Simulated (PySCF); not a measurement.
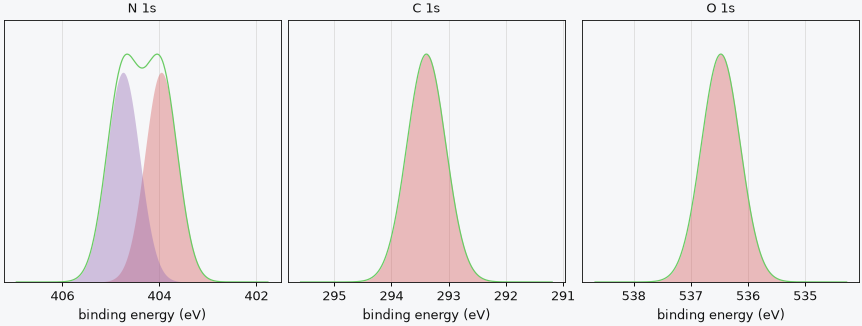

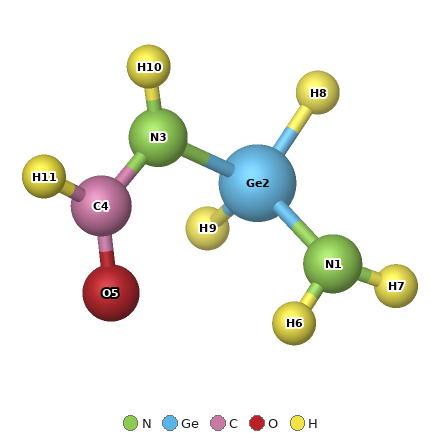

Simulated XPS of CH₆GeN₂O, SMILES [NH2][GeH2][NH]C=O, singlet. Vertical core-electron binding energies by ΔSCF (PBE0, pcX-2 on the ionised atom, pcseg-1 elsewhere, spin-free X2C; PySCF, at a PBE0-D3(BJ)/def2-SVP geometry (no frequency check)), gas phase, against the vacuum level. One atom of each kind was ionised; within a panel, areas follow the number of like atoms, each panel is scaled alone, Gaussians of 0.8 eV full width. Only the regions named are shown. Lines closer than the width merge in the curve.

Question: Assign the components.

Answer:
| level | atoms | binding energy (eV) |
| --- | --- | --- |
| N 1s | N3 | 404.8 |
| N 1s | N1 | 404.0 |
| C 1s | C4 | 293.4 |
| O 1s | O5 | 536.5 |

Question: How large is the chemical shift across the N 1s region?

Answer: 0.8 eV, from N1 at 404.0 eV to N3 at 404.8 eV.

Note: one conformer of a flexible molecule.

Timing: the PySCF run behind this (11 atoms in its input) took 26 s of wall time on one thread of Arm Neoverse V2, with a peak memory of 0.56 GiB. The host was shared with other jobs.
